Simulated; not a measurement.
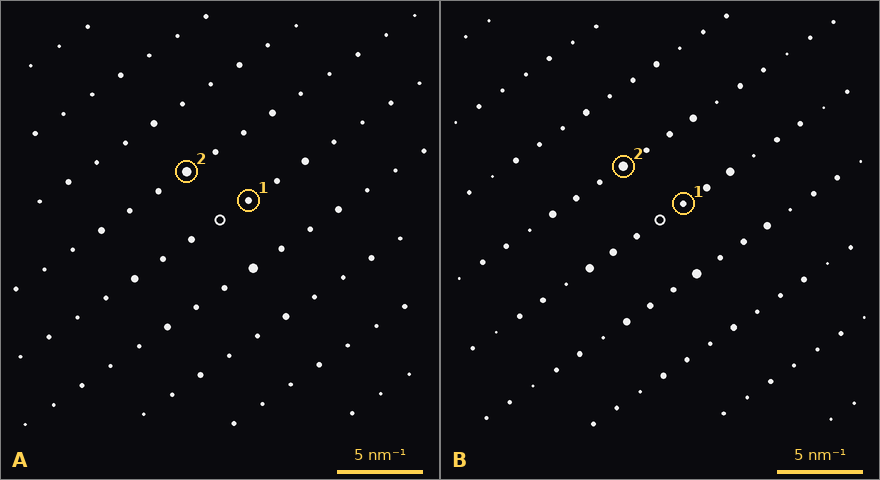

Kinematic electron diffraction patterns (120 kV, B = 0.5 Å², same scale) along [1-10] of the run's own cell, for the start and the end of one relaxation of LiPb2 with DFT PBE, scalar-relativistic, plane waves, PAW. k mesh 18×18×18. The start is a generated model structure, and the relaxation ends in the nearest stationary point of its symmetry, not necessarily the ground state. Spot 1 is -1 -1 1 and spot 2 is 0 0 -1 in both.

Start structure:

```
CELL_PARAMETERS angstrom
-1.83816 1.83816 5.98087
1.83816 -1.83816 5.98087
1.83816 1.83816 -5.98087
ATOMIC_POSITIONS crystal
Li 0.00000 0.00000 0.00000
Pb 0.34000 0.34000 0.00000
Pb 0.66000 0.66000 0.00000
```

**Which pattern belongs to the start structure, and which to the relaxed one?**

B is the start: its cell gives d(1) = 5.981 Å, d(2) = 2.600 Å and an angle of 90.0°. A is the relaxed structure, with d(1) = 4.912 Å (-17.9 %), d(2) = 2.897 Å (+11.4 %) and 90.0°.

**Name reflections whose intensity changes strongly on relaxation.**

5 5 -5 goes from 12 to 1.8 % of the strongest spot; 5 5 -6 goes from 9.4 to 1.5 % of the strongest spot; 2 2 -2 goes from 36 to 13 % of the strongest spot.

**Summarise the relaxation behind the change.**

The volume changed by +2.0 % to 27.48 Å³ an atom; with the mean shift removed, the atoms moved by up to 0.07 Å relative to the cell; the space group stayed I4/mmm (No. 139); the free energy fell by 21 meV an atom. Relaxed cell: a = 5.702 Å, b = 5.702 Å, c = 5.702 Å, α = 137.89°, β = 137.89°, γ = 61.07°.

The PBE cell relaxation behind this (3 atoms in its input) took 11 min of wall time on one thread of Intel Xeon 6975P-C (Granite Rapids), with a peak memory of 0.91 GiB. The command was `dft run input.yaml --threads 1 --pin off --max-ram 2560MiB --backend cpu --events-out ev --progress --plain --runs-dir out`. The host was shared with other jobs. The program was a development build.
